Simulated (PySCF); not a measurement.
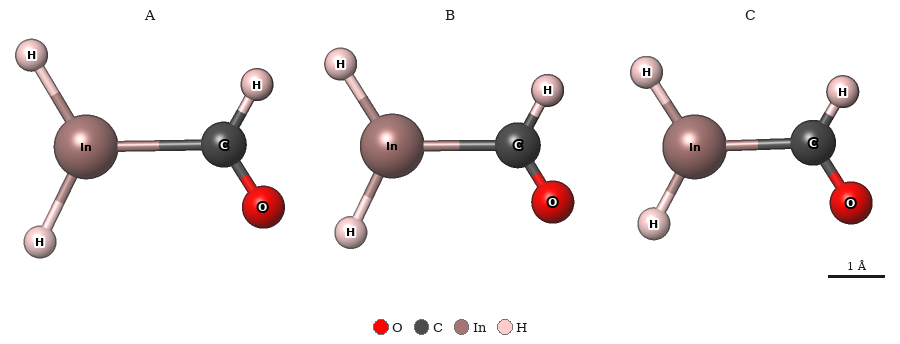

3 geometries from one relaxation of CH₃InO, in shuffled order. A ball-and-stick model, seen at a tilt.

Method: RKS PBE-D4/def2-SVP, density fitting in PySCF. 

Question: Put them in the order of the run, from the start to the converged end.

Answer: A, C, B. They are steps 0, 2, 10, at +1.176 eV, +0.599 eV relative to the last. After 10 geometry steps the energy has fallen by 1.176 eV. The largest move after the best rigid fit is that of an H atom, 0.26 Å. By element the largest moves are H 0.26 Å, O 0.21 Å, In 0.11 Å, C 0.11 Å. Near-neighbour distances that change, for instance: C–In 2.509 → 2.287 Å, H–In 1.938 → 1.759 Å, C–O 1.345 → 1.212 Å, C–H 1.254 → 1.141 Å. Bond angles that change, for instance: C–In–H 119.5° → 121.6°. The run took 53 s on 2 threads of Intel Xeon @ 2.60GHz, on a shared host.
